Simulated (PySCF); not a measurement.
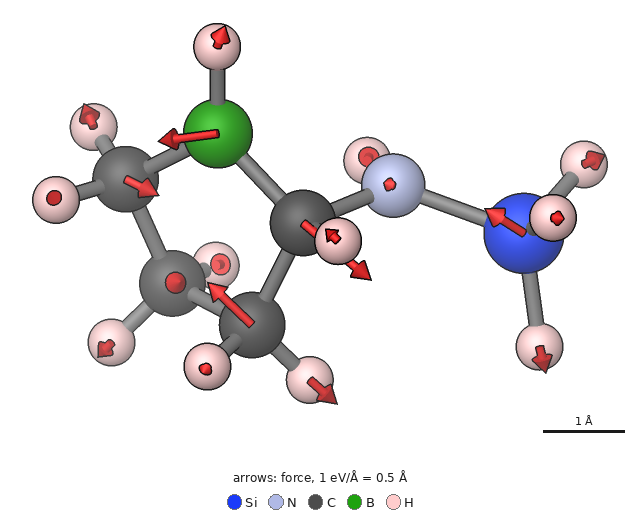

Starting geometry of C$_{4}$H$_{12}$BNSi with the computed forces as red arrows. The picture is a ball-and-stick view, seen at a tilt.

The start comes from GFN2-xTB. Its atoms were then displaced at random by about 0.01 Å.

All numbers below come from PBE0-D3(BJ)/def2-SVP geometry optimisation, gas phase (PySCF 2.14.0, density-fitted response routines). 

What follows when this structure is relaxed?

Answer. It isn't relaxed: the largest force vector, on a C atom, is 2.34 eV/Å. The final displacements have little in common with the starting forces (cosine between the two patterns −0.01). An H atom moves most after the best rigid fit: 1.19 Å. By element the largest moves are H 1.19 Å, B 0.75 Å, Si 0.73 Å, C 0.66 Å, N 0.56 Å. Among the contacts that change: B–Si 4.064 → 2.933 Å, B–N 2.391 → 1.652 Å, C–N 1.468 → 1.504 Å, N–Si 1.742 → 1.776 Å. Bond angles that change, for instance: N–C–B 105.0° → 64.9°, B–C–H 118.7° → 128.5°, C–C–H 109.4° → 117.9°. Among other motions, torsion angles change about C–N by about 60°, N–Si by about 25°. Over 21 geometry steps the energy falls by 75.2 kJ/mol. Cost: 3.9 min on 1 thread of Arm Neoverse V2, on a shared host.
